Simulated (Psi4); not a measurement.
**wB97X/def2-SVP run of C2Cl4 (tetrachloroethylene)**

What is the vertical singlet–triplet gap of C2Cl4 (tetrachloroethylene) at wB97X/def2-SVP? 

The calculation is run with Psi4 1.11.

2 further runs of the same task are left out: 2 set aside as unsound or not needed. Runs told in other sessions of the task aren't counted.

### 1 Starting point

C2Cl4: 6 atoms, total charge 0, spin state singlet. As SMILES, `ClC(Cl)=C(Cl)Cl`. The coordinates come from a PBE0-D4/def2-TZVP relaxation.

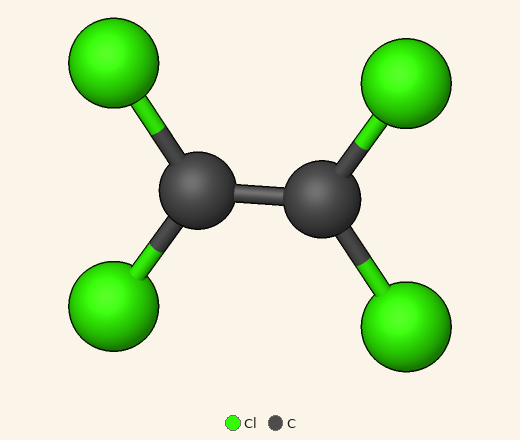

Viewed from a chosen angle; chlorine green, carbon dark grey.

### 2 Energy and gradient at wB97X/def2-SVP

File calc.dat:

```
memory 2200 mb

molecule {
  0 1
  Cl    -0.708730    -2.015220     0.027250
  C     -0.587310    -0.316610     0.054960
  Cl    -2.058230     0.523580     0.231720
  C      0.587310     0.316610    -0.054970
  Cl     2.058230    -0.523580    -0.231720
  Cl     0.708730     2.015210    -0.027250
  symmetry c1
  no_reorient
  no_com
}

set basis def2-SVP
set puream true
set e_convergence 1e-09
set d_convergence 1e-08
set scf_type pk
set dft_radial_points 99
set dft_spherical_points 590

energy_value, wavefunction = gradient("wb97x", return_wfn=True)
print_variables()
```

Started as:

```sh
$ psi4 -n 1 calc.dat calc.out
```

calc.out, shortened:

```text
[...]
  Running in c1 symmetry.
[...]
  Nuclear repulsion =  496.558398619318496
[...]
  Multiplicity = 1
[...]
  Nalpha       = 40
  Nbeta        = 40
[...]
    Number of basis functions: 100
[...]
   @RKS iter   1: -1916.28006327418143    2.42026e-01   2.34917e-03 DIIS/ADIIS
[...]
   @RKS iter  10: -1916.30975108182884   -5.91172e-12   5.07242e-09 DIIS
[...]
    Orbital Energies [Eh]
    ---------------------
    Doubly Occupied:
       1A   -101.507025     2A   -101.507011     3A   -101.506983
       4A   -101.506926     5A    -10.402210     6A    -10.401469
       7A     -9.580933     8A     -9.580913     9A     -9.580895
      10A     -9.580862    11A     -7.350013    12A     -7.350004
      13A     -7.350000    14A     -7.349980    15A     -7.338464
      16A     -7.338463    17A     -7.338455    18A     -7.338454
      19A     -7.338100    20A     -7.338086    21A     -7.338071
      22A     -7.338060    23A     -1.101737    24A     -1.044247
      25A     -0.999035    26A     -0.971386    27A     -0.854242
      28A     -0.679813    29A     -0.628262    30A     -0.623430
      31A     -0.575994    32A     -0.544668    33A     -0.495211
      34A     -0.468958    35A     -0.459162    36A     -0.456279
[...]
  @RKS Final Energy: -1916.30975108182884
   => Energetics <=
    Nuclear Repulsion Energy =            496.5583986193184955
    One-Electron Energy =               -3632.0968889672394653
    Two-Electron Energy =                1313.2670638578752005
    DFT Exchange-Correlation Energy =     -94.0383245917832511
    Empirical Dispersion Energy =           0.0000000000000000
    VV10 Nonlocal Energy =                  0.0000000000000000
    Total Energy =                      -1916.3097510818288356
[...]
 Multipole Moments:
 ------------------------------------------------------------------------------------
     Multipole            Electronic (a.u.)      Nuclear  (a.u.)        Total (a.u.)
 ------------------------------------------------------------------------------------
 L = 1.  Multiply by 2.5417464519 to convert [e a0] to [Debye]
 Dipole X            :          0.0000041            0.0000000            0.0000041
 Dipole Y            :          0.0003335           -0.0003213            0.0000122
 Dipole Z            :          0.0001138           -0.0001134            0.0000004
 Magnitude           :                                                    0.0000129
[...]
  -Total Gradient:
     Atom            X                  Y                   Z
    ------   -----------------  -----------------  -----------------
       1        0.000106867918     0.006706255230     0.000149445125
       2        0.001850619424     0.001000827331    -0.000174288952
       3        0.005602520488    -0.003630560703    -0.000683183845
       4       -0.001849478851    -0.000996184396     0.000173676789
       5       -0.005603272415     0.003631363897     0.000683585129
       6       -0.000107254076    -0.006711704250    -0.000149226842
[...]
```

Wall time 40 s (1 thread of Intel Xeon Platinum 8259CL at 2.50GHz (Skylake/Cascade Lake), shared host); peak memory 1.2 GiB.

### 3 The triplet: a single-point energy at U-wB97X/def2-SVP

File calc.py:

```python
import psi4

psi4.set_memory(2200000000)
psi4.set_num_threads(1)
psi4.core.set_output_file('psi4.out', False)

mol = psi4.geometry("""
0 3
Cl
C 1 1.70317
Cl 2 1.703164 1 115.60152
C 2 1.338949 3 122.19942 1 -179.999
Cl 4 1.703163 2 122.19941 3 179.9996
Cl 4 1.70316 2 122.19905 3 -0.00066
symmetry c1
""")

psi4.set_options({
    'basis': 'def2-SVP',
    'reference': 'uks',
    'puream': True,
    'e_convergence': 1e-09,
    'd_convergence': 1e-08,
    'scf_type': 'pk',
    'dft_radial_points': 99,
    'dft_spherical_points': 590,
    'maxiter': 100,
})

E, wfn = psi4.energy("WB97X", return_wfn=True)
psi4.oeprop(wfn, "QUADRUPOLE", "WIBERG_LOWDIN_INDICES", "MULLIKEN_CHARGES", title="WB97X")
print('E =', round(E, 9))
```

Started as:

```sh
$ python calc.py
```

psi4.out, shortened:

```text
[...]
  Running in c1 symmetry.
[...]
  Nuclear repulsion =  496.558401365993120
[...]
  Multiplicity = 3
[...]
  Nalpha       = 41
  Nbeta        = 39
[...]
    Number of basis functions: 100
[...]
   @UKS iter   1: -1916.13746929282843    3.84620e-01   2.27334e-03 ADIIS/DIIS
[...]
   @UKS iter  12: -1916.17514227115748   -5.45697e-12   5.13205e-09 DIIS
[...]
   @S^2 Observed:                2.010813711E+00
[...]
  @UKS Final Energy: -1916.17514227115748
   => Energetics <=
    Nuclear Repulsion Energy =            496.5584013659931202
    One-Electron Energy =               -3632.0090326973013362
    Two-Electron Energy =                1313.3403938276796907
    DFT Exchange-Correlation Energy =     -94.0649047675290007
    Empirical Dispersion Energy =           0.0000000000000000
    VV10 Nonlocal Energy =                  0.0000000000000000
    Total Energy =                      -1916.1751422711574833
  UHF NO Occupations:
  HONO-2 :   39  A 1.9984375
  HONO-1 :   40  A 1.0000000
[...]
 Multipole Moments:
 ------------------------------------------------------------------------------------
     Multipole            Electronic (a.u.)      Nuclear  (a.u.)        Total (a.u.)
 ------------------------------------------------------------------------------------
 L = 1.  Multiply by 2.5417464519 to convert [e a0] to [Debye]
 Dipole X            :          0.0000056           -0.0000027            0.0000029
 Dipole Y            :         -0.0000004            0.0000002           -0.0000002
 Dipole Z            :          0.0000110            0.0000013            0.0000123
 Magnitude           :                                                    0.0000126
 L = 2.  Multiply by 1.3450342976 to convert [e a0^2] to [Debye ang]
 Quadrupole XX       :        -44.6978883            0.0000001          -44.6978883
 Quadrupole XY       :         -0.0050883            0.0050793           -0.0000089
[...]
```

The script printed:

```text
E = -1916.175142271
```

Run time: 30 s. Hardware: 1 thread of Intel Xeon Platinum 8259CL at 2.50GHz (Skylake/Cascade Lake), shared host; peak memory 1.2 GiB.

### 4 Results

Level: wB97X/def2-SVP.

```
                                        quantity           value
                           singlet: total energy  -1916.30975 Eh
                          singlet: dipole moment          0.00 D
                            singlet: HOMO energy        -9.41 eV
                            singlet: LUMO energy         1.35 eV
                          singlet: HOMO–LUMO gap        10.76 eV
               singlet: largest force on an atom      0.345 eV/Å
                           triplet: total energy  -1916.17514 Eh
                          triplet: dipole moment          0.00 D
     triplet: HOMO energy (highest over α and β)        -5.99 eV
      triplet: LUMO energy (lowest over α and β)        -2.34 eV
                                   triplet: ⟨S²⟩           2.011
vertical energy of the triplet above the singlet        3.663 eV
```

**Reading.** At this shape the triplet lies 3.66 eV (84 kcal/mol) above the singlet. The largest force (singlet) is 0.35 eV/Å: the shape isn't a stationary point for this species at this level.
